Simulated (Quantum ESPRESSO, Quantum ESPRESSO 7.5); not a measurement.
# 1T-ZrSSe, 2 layers, AA stacking: a series in the field along the normal

Aim: how the results for 1T-ZrSSe, 2 layers, AA stacking change with the field along the normal.

Calculated with Quantum ESPRESSO 7.5; plane-wave DFT, PBE, GBRV ultrasoft pseudopotentials (geometry by pw.x at PBE-D3(BJ), GBRV ultrasoft).

**1. Starting point**

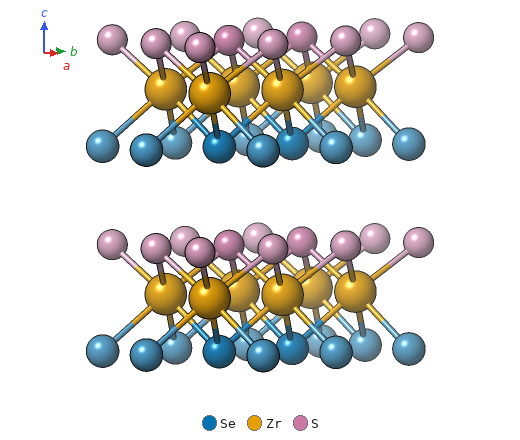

The cell as given, from the side, with the c axis up (selenium blue, zirconium orange, sulfur pink). 1×2×1 cells are drawn. Some periodic images of atoms are drawn too.

The cell holds 6 atoms: 2 Se, 2 Zr and 2 S. Cell: a = 3.740 Å, b = 3.740 Å, c = 26.805 Å, α = 90.0°, β = 90.0°, γ = 120.0°. It derives from ZrSSe. Vacuum lies along c.

Set-up: Cell and atoms are relaxed without a field with a D3(BJ) correction and then held. Sawtooth field with dipole correction, 17 Å of vacuum in the starting cell, Fermi-Dirac smearing of 0.002 Ry; bands along a path at each field.

Members -0.05, 0.1, -0.1, 0.2, -0.2, 0.3 and -0.3 took the same steps and show in the table alone.

This sheet is a model structure: its symmetry is held, and its stability is not tested here.

**2. Relaxing cell and ions of the reference**

What the set-up leaves free in this member is relaxed.

ref.relax.in

```
&control
  prefix = 'ref.relax'
  outdir = './out'
  pseudo_dir = './pseudo'
  nstep = 80
  forc_conv_thr = 0.0004
  calculation = 'vc-relax'
  etot_conv_thr = 1e-06
/
&system
  ibrav = 0
  nat = 6
  ntyp = 3
  ecutwfc = 50
  ecutrho = 250
  vdw_corr = 'grimme-d3'
  dftd3_version = 4
  occupations = 'smearing'
  smearing = 'fd'
  degauss = 0.004
/
&electrons
  conv_thr = 1e-09
  mixing_beta = 0.4
  electron_maxstep = 120
  mixing_mode = 'plain'
/
&ions
/
&cell
  cell_dofree = '2Dxy'
  press_conv_thr = 0.3
/
ATOMIC_SPECIES
  Se  78.9710  se_pbe_v1.uspp.F.UPF
  Zr  91.2240  zr_pbe_v1.uspp.F.UPF
  S   32.0600  s_pbe_v1.4.uspp.F.UPF
CELL_PARAMETERS angstrom
  3.74000000000000 0.00000000000000 0.00000000000000
  -1.87000000000000 3.23893501015380 0.00000000000000
  0.00000000000000 0.00000000000000 26.80451555996088
ATOMIC_POSITIONS crystal
  Se  0.666666666700 0.333333333300 0.317110748784
  Zr  0.000000000000 0.000000000000 0.383319023225
  S   0.333333333300 0.666666666700 0.440308564935
  Se  0.666666666700 0.333333333300 0.559691435065
  Zr  0.000000000000 0.000000000000 0.625899709506
  S   0.333333333300 0.666666666700 0.682889251216
K_POINTS automatic
  12 12 1 0 0 0
```

Started as:

```sh
$ OMP_NUM_THREADS=1 mpirun -n 4 pw.x -nk 4 -in ref.relax.in > ref.relax.out
```

Log:

```text
Program PWSCF v.7.5 starts
[citation notice left out]

     Parallel version (MPI & OpenMP), running on       4 processor cores
     Number of MPI processes:                 4
     Threads/MPI process:                     1

     MPI processes distributed on     1 nodes
[...]
Current dimensions of program PWSCF are:
     Max number of different atomic species (ntypx) = 10
     Max number of k-points (npk) =  40000
     Max angular momentum in pseudopotentials (lmaxx) =  4
     Message from routine setup:
     using ibrav=0 with symmetry is DISCOURAGED, use correct ibrav instead

     K-points division:     npool     =       4
     Subspace diagonalization in iterative solution of the eigenvalue problem:
     a serial algorithm will be used

     G-vector sticks info
     --------------------
     sticks:   dense  smooth     PW     G-vecs:    dense   smooth      PW
     Sum         859     685    199               146301   104617   16677

     Using Slab Decomposition

     bravais-lattice index     =            0
     lattice parameter (alat)  =       7.0676  a.u.
     unit-cell volume          =    2191.1817 (a.u.)^3
     number of atoms/cell      =            6
     number of atomic types    =            3
     number of electrons       =        48.00
     number of Kohn-Sham states=           29
     kinetic-energy cutoff     =      50.0000  Ry
     charge density cutoff     =     250.0000  Ry
     scf convergence threshold =      1.0E-09
     mixing beta               =       0.4000
     number of iterations used =            8  plain     mixing
     energy convergence thresh.=      1.0E-06
     force convergence thresh. =      4.0E-04
     press convergence thresh. =      3.0E-01
     Exchange-correlation=  SLA  PW   PBX  PBC
                           (   1   4   3   4   0   0   0)
     nstep                     =           80

     celldm(1)=   7.067576  celldm(2)=   0.000000  celldm(3)=   0.000000
     celldm(4)=   0.000000  celldm(5)=   0.000000  celldm(6)=   0.000000

     crystal axes: (cart. coord. in units of alat)
               a(1) = (   1.000000   0.000000   0.000000 )
               a(2) = (  -0.500000   0.866025   0.000000 )
               a(3) = (   0.000000   0.000000   7.166983 )

     reciprocal axes: (cart. coord. in units 2 pi/alat)
               b(1) = (  1.000000  0.577350 -0.000000 )
               b(2) = (  0.000000  1.154701  0.000000 )
               b(3) = (  0.000000 -0.000000  0.139529 )

     PseudoPot. # 1 for Se read from file:
     ./pseudo/se_pbe_v1.uspp.F.UPF
     Pseudo is Ultrasoft + core correction, Zval =  6.0
     Generated by new atomic code, or converted to UPF format
     Using radial grid of  877 points,  6 beta functions with:
                l(1) =   0
                l(2) =   0
                l(3) =   1
                l(4) =   1
                l(5) =   2
                l(6) =   2
     Q(r) pseudized with  8 coefficients,  rinner =    1.300   1.300   1.300
                                                       1.300   1.300

     PseudoPot. # 2 for Zr read from file:
     ./pseudo/zr_pbe_v1.uspp.F.UPF
     Pseudo is Ultrasoft + core correction, Zval = 12.0
     Generated by new atomic code, or converted to UPF format
     Using radial grid of  887 points,  6 beta functions with:
                l(1) =   0
                l(2) =   0
                l(3) =   1
                l(4) =   1
                l(5) =   2
                l(6) =   2
     Q(r) pseudized with  6 coefficients,  rinner =    1.200   1.200   1.200
                                                       1.200   1.200

     PseudoPot. # 3 for S  read from file:
     ./pseudo/s_pbe_v1.4.uspp.F.UPF
     Pseudo is Ultrasoft + core correction, Zval =  6.0
     Generated by new atomic code, or converted to UPF format
     Using radial grid of  907 points,  6 beta functions with:
                l(1) =   0
                l(2) =   0
                l(3) =   1
                l(4) =   1
                l(5) =   2
                l(6) =   2
     Q(r) pseudized with  8 coefficients,  rinner =    1.300   1.300   1.300
                                                       1.300   1.300

     atomic species   valence    mass     pseudopotential
     Se                6.00    78.97100     Se( 1.00)
     Zr               12.00    91.22400     Zr( 1.00)
     S                 6.00    32.06000     S ( 1.00)

      6 Sym. Ops. (no inversion) found

   Cartesian axes

     site n.     atom                  positions (alat units)
         1        Se     tau(   1) = (   0.5000000   0.2886751   2.2727273  )
         2        Zr     tau(   2) = (   0.0000000   0.0000000   2.7472408  )
         3        S      tau(   3) = (  -0.0000000   0.5773503   3.1556839  )
         4        Se     tau(   4) = (   0.5000000   0.2886751   4.0112989  )
         5        Zr     tau(   5) = (   0.0000000   0.0000000   4.4858124  )
         6        S      tau(   6) = (  -0.0000000   0.5773503   4.8942555  )

     --------------------------------------------
     DFT-D3 Dispersion Correction (3-body terms):
     --------------------------------------------
       Reference C6 values for interpolation:

         atom   Coordination number   C6
         S          0.000           268.01
         S          0.995           261.99
         S          1.990           251.62
         Se         0.000           427.35
         Se         0.990           427.57
         Se         1.981           421.05
         Zr         0.000          3645.44
         Zr         1.935          1137.36
         Zr         3.911           917.38

       Values used:

         atom   Coordination number  R0_AB[au]  C6      C8
         Se         3.116            3.332    421.05  29958.36
         Zr         8.643            3.836    917.38 152111.45
         S          3.098            3.128    251.62  12327.26
         Se         3.171            3.332    421.05  29958.36
         Zr         8.638            3.836    917.38 152111.45
         S          3.049            3.128    251.62  12327.26

         Molecular C6 ( Ry / a.u.^6 ) =     17717.53

     number of k points=    19  Fermi-Dirac smearing, width (Ry)=  0.0040
                       cart. coord. in units 2pi/alat
        k(    1) = (   0.0000000   0.0000000   0.0000000), wk =   0.0138889
        k(    2) = (   0.0000000   0.0962250   0.0000000), wk =   0.0833333
        k(    3) = (   0.0000000   0.1924501   0.0000000), wk =   0.0833333
        k(    4) = (   0.0000000   0.2886751   0.0000000), wk =   0.0833333
[...]
negative rho (up, down):  1.243E-01 0.000E+00

     total cpu time spent up to now is      107.0 secs

     per-process dynamical memory:   154.5 Mb

     Self-consistent Calculation

     iteration #  1     ecut=    50.00 Ry     beta= 0.40
     Davidson diagonalization with overlap
     ethr =  1.00E-06,  avg # of iterations =  8.2

     negative rho (up, down):  1.243E-01 0.000E+00

     total cpu time spent up to now is      113.8 secs

     total energy              =    -334.47110559 Ry
     estimated scf accuracy    <       0.00274836 Ry

[...]
iteration # 12     ecut=    50.00 Ry     beta= 0.40
[...]
negative rho (up, down):  1.244E-01 0.000E+00

[...]
End of self-consistent calculation

[...]
the Fermi energy is     0.4360 ev

!    total energy              =    -334.47220126 Ry
     estimated scf accuracy    <          4.8E-10 Ry
     smearing contrib. (-TS)   =      -0.00007867 Ry
     internal energy E=F+TS    =    -334.47212259 Ry

     The total energy is F=E-TS. E is the sum of the following terms:
     one-electron contribution =   -1852.07111771 Ry
     hartree contribution      =     929.99292440 Ry
     xc contribution           =    -111.74669331 Ry
     ewald contribution        =     699.47990240 Ry
     DFT-D3 Dispersion         =      -0.12713838 Ry

     convergence has been achieved in  12 iterations

     negative rho (up, down):  1.244E-01 0.000E+00

     Forces acting on atoms (cartesian axes, Ry/au):

     atom    1 type  1   force =     0.00000000    0.00000000    0.02819897
     atom    2 type  2   force =     0.00000000    0.00000000    0.00131574
     atom    3 type  3   force =     0.00000000    0.00000000   -0.02494722
     atom    4 type  1   force =     0.00000000    0.00000000    0.02519802
     atom    5 type  2   force =     0.00000000    0.00000000   -0.00192710
     atom    6 type  3   force =     0.00000000    0.00000000   -0.02783841

     Total force =     0.053225     Total SCF correction =     0.000057

     Computing stress (Cartesian axis) and pressure

     negative rho (up, down):  1.244E-01 0.000E+00
          total   stress  (Ry/bohr**3)                   (kbar)     P=      -17.11
  -0.00008690   0.00000000   0.00000000          -12.78        0.00        0.00
   0.00000000  -0.00008690   0.00000000            0.00      -12.78        0.00
   0.00000000   0.00000000  -0.00017522            0.00        0.00      -25.78

     Energy error            =      1.0E-02 Ry
     Gradient error          =      2.8E-02 Ry/Bohr
     Cell gradient error     =      1.3E+01 kbar

     number of scf cycles    =   3
     number of bfgs steps    =   2

     enthalpy           old  =    -334.4618554847 Ry
     enthalpy           new  =    -334.4722012600 Ry

     CASE: enthalpy          _new < enthalpy          _old

     new trust radius        =       0.0895043410 bohr
     new conv_thr            =       0.0000000007 Ry

     new unit-cell volume =   2117.57271 a.u.^3 (   313.79190 Ang^3 )
     density =      2.14061 g/cm^3

CELL_PARAMETERS (angstrom)
   3.676643895  -0.000000000   0.000000000
  -1.838321948   3.184067014   0.000000000
   0.000000000   0.000000000  26.804515560

ATOMIC_POSITIONS (crystal)
Se               0.6666666667        0.3333333333        0.3211193518
Zr               0.0000000000        0.0000000000        0.3834676849
S                0.3333333333        0.6666666667        0.4366114740
Se               0.6666666667        0.3333333333        0.5633939500
Zr               0.0000000000        0.0000000000        0.6257312182
S                0.3333333333        0.6666666667        0.6788950537

[...]
NEW-OLD atomic charge density approx. for the potential
     New effective cutoffs (rho, wfc):  258.68   51.73

     negative rho (up, down):  1.240E-01 0.000E+00

     total cpu time spent up to now is      155.4 secs

     per-process dynamical memory:   154.5 Mb

[...]
!    total energy              =    -334.47873211 Ry
[...]
Total force =     0.008785     Total SCF correction =     0.000059
[...]
number of bfgs steps    =   3
[...]
new trust radius        =       0.0132506056 bohr
[...]
!    total energy              =    -334.47884693 Ry
[...]
Total force =     0.004635     Total SCF correction =     0.000005
[...]
number of bfgs steps    =   4
[...]
new trust radius        =       0.0091924072 bohr
[...]
!    total energy              =    -334.47892613 Ry
[...]
Total force =     0.003957     Total SCF correction =     0.000027
[...]
number of bfgs steps    =   5
[...]
new trust radius        =       0.0101116479 bohr
[...]
!    total energy              =    -334.48140743 Ry
[...]
Total force =     0.009653     Total SCF correction =     0.000023
[...]
number of bfgs steps    =  17
[...]
new trust radius        =       0.1664743186 bohr
[...]
Self-consistent Calculation

     iteration #  1     ecut=    50.00 Ry     beta= 0.40
     Davidson diagonalization with overlap
     ethr =  1.00E-06,  avg # of iterations = 12.4

     negative rho (up, down):  1.263E-01 0.000E+00

     total cpu time spent up to now is      895.4 secs

     total energy              =    -334.48066337 Ry
     estimated scf accuracy    <       0.00490727 Ry

[...]
iteration # 14     ecut=    50.00 Ry     beta= 0.40
[...]
negative rho (up, down):  1.266E-01 0.000E+00

[...]
End of self-consistent calculation

          k = 0.0000 0.0000 0.0000 ( 12985 PWs)   bands (ev):

   -49.2339 -49.1964 -27.2823 -27.2434 -27.1576 -27.1576 -27.1204 -27.1204
   -12.8851 -12.6809 -11.8948 -11.6464  -4.3561  -3.7035  -2.7750  -2.7750
    -2.7394  -2.7394  -1.5149  -0.4694   0.0228   0.0228   0.1426   0.1426
     1.3281   1.3281   1.3698   1.3698   2.0434

          k =-0.0000 0.0967 0.0000 ( 12967 PWs)   bands (ev):

   -49.2329 -49.1953 -27.2790 -27.2401 -27.1728 -27.1609 -27.1355 -27.1236
   -12.8195 -12.6171 -11.8901 -11.6523  -4.2729  -3.6383  -2.9622  -2.8669
    -2.7430  -2.7044  -1.2908  -0.5657  -0.4461  -0.2806  -0.2126  -0.0822
     1.3983   1.4437   1.5933   1.6374   2.1638

          k =-0.0000 0.1934 0.0000 ( 13022 PWs)   bands (ev):

   -49.2300 -49.1925 -27.2700 -27.2312 -27.2139 -27.1765 -27.1698 -27.1325
   -12.6368 -12.4411 -11.8744 -11.6670  -4.0569  -3.4944  -3.2897  -3.0300
    -2.6690  -2.6214  -1.5474  -1.4120  -0.8524  -0.5961  -0.4563  -0.3355
     1.3133   1.3465   2.0654   2.1040   2.4120

          k =-0.0000 0.2901 0.0000 ( 13058 PWs)   bands (ev):

   -49.2262 -49.1886 -27.2720 -27.2550 -27.2345 -27.2162 -27.1819 -27.1446
   -12.3819 -12.2047 -11.8370 -11.6767  -3.9043  -3.4959  -3.3604  -3.1021
    -2.6096  -2.5479  -2.4008  -2.1779  -0.8904  -0.8750  -0.7295  -0.5169
     1.1037   1.1472   2.4451   2.5073   2.6480

          k =-0.0000 0.3868 0.0000 ( 13064 PWs)   bands (ev):

   -49.2223 -49.1847 -27.3254 -27.2879 -27.2438 -27.2050 -27.1940 -27.1567
   -12.1479 -12.0127 -11.7455 -11.6334  -4.0496  -3.8086  -3.4405  -3.0578
    -2.7695  -2.6109  -2.5332  -2.2623  -1.3043  -0.9968  -0.8409  -0.8017
     0.8968   0.9730   2.7013   2.7682   2.8973

          k =-0.0000 0.4835 0.0000 ( 13102 PWs)   bands (ev):

   -49.2194 -49.1819 -27.3651 -27.3274 -27.2346 -27.2029 -27.1958 -27.1656
   -12.0334 -11.9449 -11.6060 -11.5090  -4.3744  -4.2639  -3.4292  -2.9925
    -2.6505  -2.5602  -2.5538  -2.2852  -1.6279  -1.0393  -1.0176  -0.8442
     0.7667   0.8555   2.8731   2.9190   3.1399

[...]
1.81
[key lines of the parts left out:]
total energy              =    -334.48183469 Ry
the Fermi energy is     0.3959 ev
convergence has been achieved in  14 iterations
```

The job ended after 20 min (4 MPI ranks of Arm Neoverse V2, shared host; peak memory 1.2 GiB; 79 min of CPU time).

The steps of the relaxation (22 of 24):

```tsv
step	energy less that of the first step (eV)	largest force (eV/Å)	volume (Å³)
1	0.0000	1.3947	324.70
2	-0.1821	1.0832	321.59
3	-0.3228	0.7250	318.31
4	-0.4117	0.1449	313.79
5	-0.4132	0.0737	313.57
6	-0.4143	0.0468	313.84
8	-0.4176	0.0733	315.35
9	-0.4195	0.0811	316.90
10	-0.4203	0.0744	318.07
11	-0.4209	0.0658	318.56
12	-0.4217	0.0584	318.93
13	-0.4231	0.0553	319.31
14	-0.4252	0.0655	319.71
15	-0.4284	0.0804	320.15
16	-0.4332	0.1051	320.62
17	-0.4400	0.1332	321.15
19	-0.4539	0.1791	321.46
20	-0.4577	0.1456	320.48
21	-0.4625	0.0770	318.55
22	-0.4638	0.0085	316.94
23	-0.4638	0.0061	317.00
24	-0.4638	0.0061	317.00
```

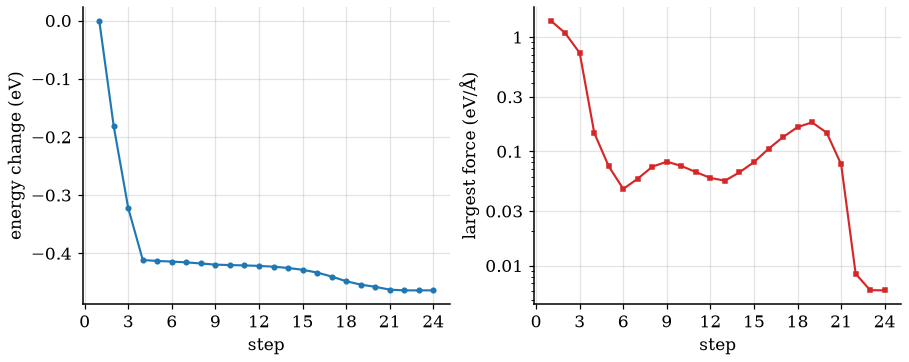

Energy and largest force along the relaxation.

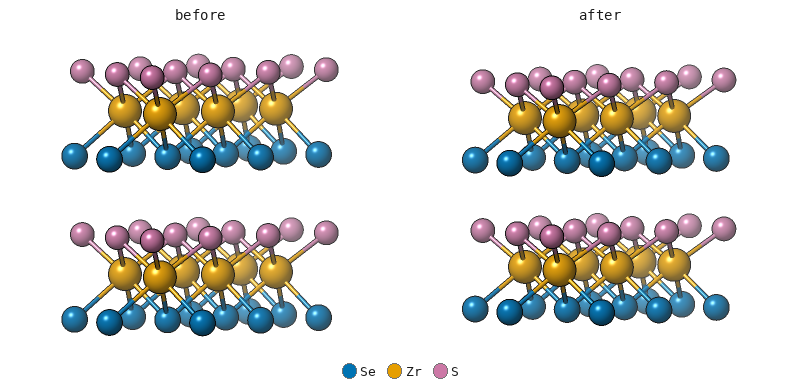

Before and after, at one scale.

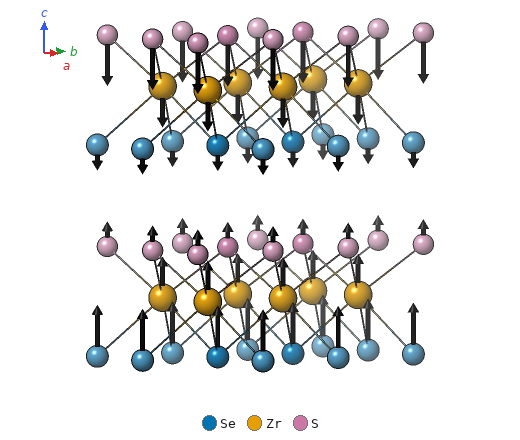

Displacements in the relaxation, exaggerated, measured against the changing cell; the longest in the cell stands for 0.41 Å. 1×2×1 cells are drawn. Some periodic images of atoms are drawn too.

```tsv
cell as run	before	after	change
a (Å)	3.740	3.695	-1.2 %
b (Å)	3.740	3.695	-1.2 %
```

The atoms that moved most (Å, along periodic axes as changes of fractional coordinates times the final cell, across vacuum about the mean position):

```tsv
atom	dx	dy	dz	length
S6	0.000	0.000	-0.410	0.410
Se1	0.000	0.000	0.409	0.409
Zr5	0.000	0.000	-0.286	0.286
Zr2	0.000	0.000	0.285	0.285
S3	0.000	0.000	0.159	0.159
Se4	0.000	0.000	-0.157	0.157
```

Final coordinates:

```cif
data_structure
_symmetry_space_group_name_H-M 'P 1'
_symmetry_Int_Tables_number 1
_cell_length_a 3.6954
_cell_length_b 3.6954
_cell_length_c 26.8045
_cell_angle_alpha 90.000
_cell_angle_beta 90.000
_cell_angle_gamma 120.000
_cell_volume 317.00
loop_
_atom_site_label
_atom_site_type_symbol
_atom_site_fract_x
_atom_site_fract_y
_atom_site_fract_z
_atom_site_occupancy
Se1 Se 0.66667 0.33333 0.33238 1
Zr2 Zr 0.00000 0.00000 0.39395 1
S3 S 0.33333 0.66667 0.44624 1
Se4 Se 0.66667 0.33333 0.55383 1
Zr5 Zr 0.00000 0.00000 0.61523 1
S6 S 0.33333 0.66667 0.66758 1
```

 The last row is no step: it is a fresh SCF in the final cell with a new plane-wave basis, +0 meV from the row before.

Numbers from this step:

- free energy: -4550.8671 eV
- energy at zero smearing: -4550.8669 eV
- Fermi energy: 0.477 eV

[end of part 1 of 4]

[Logs are printed without paths, hosts, clocks, repeated set-up lines and the standing remarks that a program may print on its own settings, such as how far it seeks lower states.]

[Hosts, paths, dates, database ids (printed as entryN), source tags and the programs' standing remarks are cut or masked in the printed files.]

[Maps of the electrostatic potential energy from the unnamed code leave out the sawtooth potential of an applied field or a dipole correction, so their vacuum need not be flat; planar profiles and work functions include it.]
